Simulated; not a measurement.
## Electronic structure of C2H7BOS (SMILES CSB(C)O) in real space

| atom | x (Å) | y (Å) | z (Å) |
| --- | --- | --- | --- |
| C | -1.4024 | 0.1650 | 1.2801 |
| S | -0.4208 | 1.4483 | 0.4720 |
| B | 0.7143 | 0.5189 | -0.6009 |
| C | 0.7243 | -1.0430 | -0.7046 |
| O | 1.5994 | 1.2316 | -1.3530 |
| H | -1.9522 | -0.4252 | 0.5486 |
| H | -2.1131 | 0.6714 | 1.9319 |
| H | -0.7721 | -0.4871 | 1.8831 |
| H | 0.9058 | -1.5094 | 0.2685 |
| H | 1.4955 | -1.3849 | -1.3972 |
| H | -0.2406 | -1.4253 | -1.0518 |
| H | 1.5389 | 2.1843 | -1.2429 |

Geometry: PBE0-D4/def2-TZVP.

Theory: isolated molecule in a Gaussian basis; Kohn-Sham density functional theory, functional BLYP.

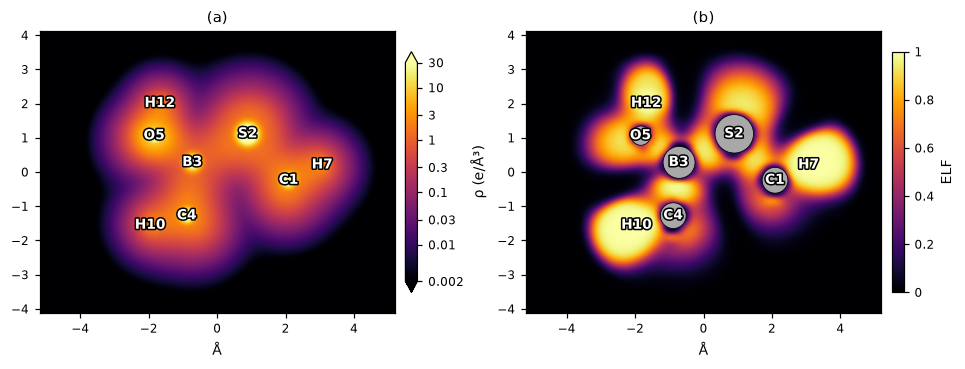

Figure 1. (a) electron density; (b) electron localisation function on the plane of atoms B3, O5 and H12. Grey discs cover the atomic cores in the ELF map.

### Describe what can be read from this map.

The section cuts through C, S, B, O and H sites.
B–O (1.36 Å): the density is about 2.1 e/Å³ at the midpoint; the ELF peaks at about 0.90 between the atoms, as expected for a polar covalent bond.
C–B (1.57 Å): ρ at the midpoint is about 1.4 e/Å³; the ELF peaks at about 1 between the atoms; a shared electron pair.
C–S (1.81 Å): ρ is about 1.2 e/Å³ halfway; the ELF peaks at about 0.90 between the atoms; a covalent bond.
B–S (1.82 Å): ρ at the midpoint is about 1.2 e/Å³; the ELF peaks at about 0.95 between the atoms (localised, covalent bonding).
O–H (0.96 Å): ρ at the midpoint is about 3.7 e/Å³; the ELF climbs to about 1 towards the hydrogen, as it does in any bond to H: a covalent bond by its length.
The ELF also peaks beside O5 and S2, away from the bonds: lone-pair regions.

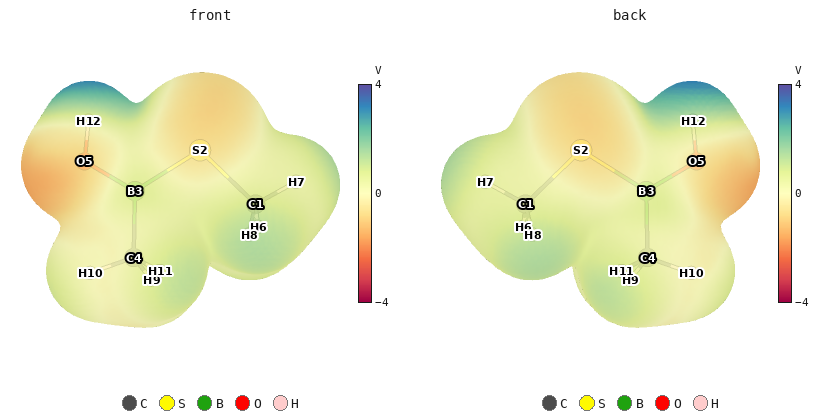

Figure 2. The electrostatic potential painted on the density surface at 0.004 e/bohr³, seen from the front and from behind; the colour scale runs from red (negative) to blue (positive).

### Which sites attract a positive test charge, and which a negative one?

A positive charge is drawn to the negative regions and a negative charge to the positive ones. The most negative region (about −1.6 V, or −37 kcal/mol for a unit charge) lies over O5, the most positive (about +3.1 V, or +71 kcal/mol for a unit charge) over H12. O5 is the likeliest acceptor of a hydrogen bond.

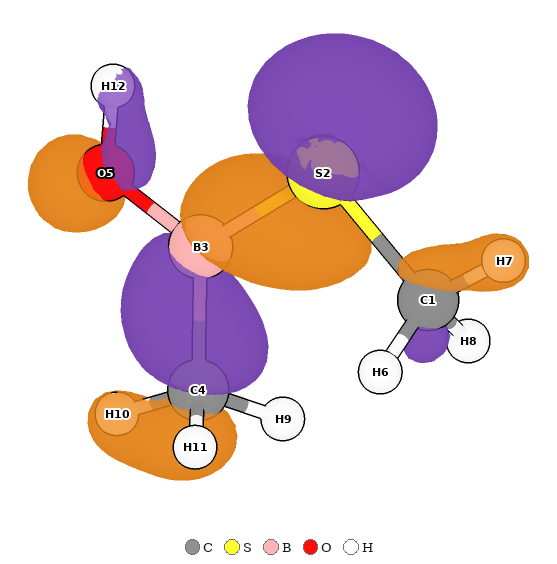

Figure 3. The HOMO−1 at ±0.15 Å⁻³ᐟ² (orange and purple are the two phases), seen at an oblique angle.

### What is the character of this orbital?

It lies mainly on S2 (about 50 %), C4 (about 15 %), B3 (about 15 %) and O5 (about 10 %). Its energy is −6.56 eV.

The run behind this (12 atoms in its input) needed 7.5 s (wall time) on one thread of Intel Xeon at 2.5 GHz (Skylake/Cascade Lake). Command: `dft run run.yaml --threads 1 --pin off --max-ram 2610MiB --events-out events.jsonl --progress --plain --runs-dir runs`. The host was shared, so the time is rough. The program was a development build.
